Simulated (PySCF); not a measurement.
```xyz
17

C    -1.7459    1.6730    0.5363
Si   -0.7250    0.4555   -0.5074
C    -1.6349   -1.2175   -0.6012
C     0.9085    0.2310    0.3867
C     1.9566   -0.4771   -0.1400
N     3.1425   -0.6181    0.5066
S     1.8318   -1.2062   -1.6822
H    -1.9138    1.2969    1.5409
H    -1.2540    2.6363    0.6223
H    -2.7174    1.8415    0.0845
H    -0.5110    1.0057   -1.8533
H    -1.0279   -1.9524   -1.1201
H    -1.8587   -1.6077    0.3882
H    -2.5730   -1.1199   -1.1387
H     1.0572    0.6562    1.3722
H     3.8309   -1.2435    0.1256
H     3.2270   -0.3417    1.4697
```

Geometry: GFN2-xTB.

All numbers below come from UKS B3LYP, pcH-1 on C H N S Si, non-relativistic, mean-field spin-orbit, GIAO in PySCF.

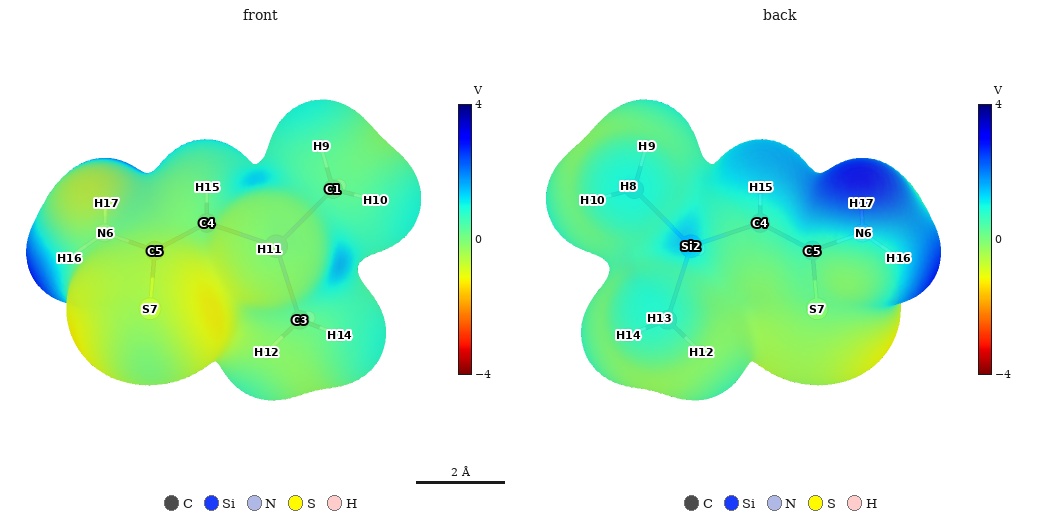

C4H10NSSi (SMILES C[SiH](C)[CH]C(N)=S) (doublet). The electrostatic potential painted on the density surface at 0.004 e/bohr³, seen from the front and from behind; red is negative and blue positive.

Q: Describe the electrostatic potential map.

A: The most negative region (about −1.2 V) lies over S7, the most positive (about +2.9 V) over H17.

Time and hardware: the PySCF run behind this (17 atoms in its input) needed 92 s (wall time) on one thread of Arm Neoverse V1, with a peak memory of 0.98 GiB. The host was shared, so the time is rough.
